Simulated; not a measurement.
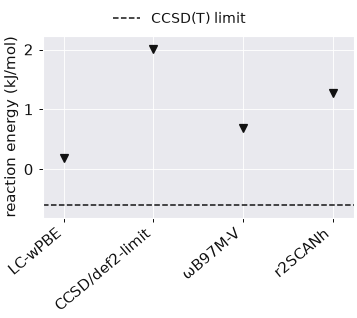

Electronic reaction energy of SiPH₅O₂ (O[SiH2]OP) + C₂H₇N (CNC) → C₂H₈NP (CN(C)P) + SiH₄O₂ (O[SiH2]O) (SMILES in brackets) at several levels (functionals in def2-TZVPP unless a basis is named), isolated molecules at PBE0-D4 triple-zeta geometries, minima by their frequencies, no zero-point or thermal terms. The line is frozen-core CCSD(T) at the basis limit (MP2 extrapolated from triple and quadruple zeta, plus CCSD(T) less MP2 in a smaller set). No dispersion term is added to LC-wPBE and r2SCANh.

> What do zero-point energy and temperature add?

Zero-point change −2.0 kJ/mol; at 298.15 K and 1 bar the CCSD(T) limit plus thermal terms gives an enthalpy of reaction of −3.6 and a free energy of 3.1 kJ/mol (harmonic PBE0-D4 modes, ideal gas).

> Give the values.

| level | kJ/mol | less CCSD(T) limit |
| --- | --- | --- |
| LC-wPBE | 0.2 | 0.8 |
| CCSD/def2-limit | 2.0 | 2.6 |
| ωB97M-V | 0.7 | 1.3 |
| r2SCANh | 1.3 | 1.9 |
| CCSD(T) limit | −0.6 | 0.0 |

Known limits of this run: one conformer of each flexible molecule.
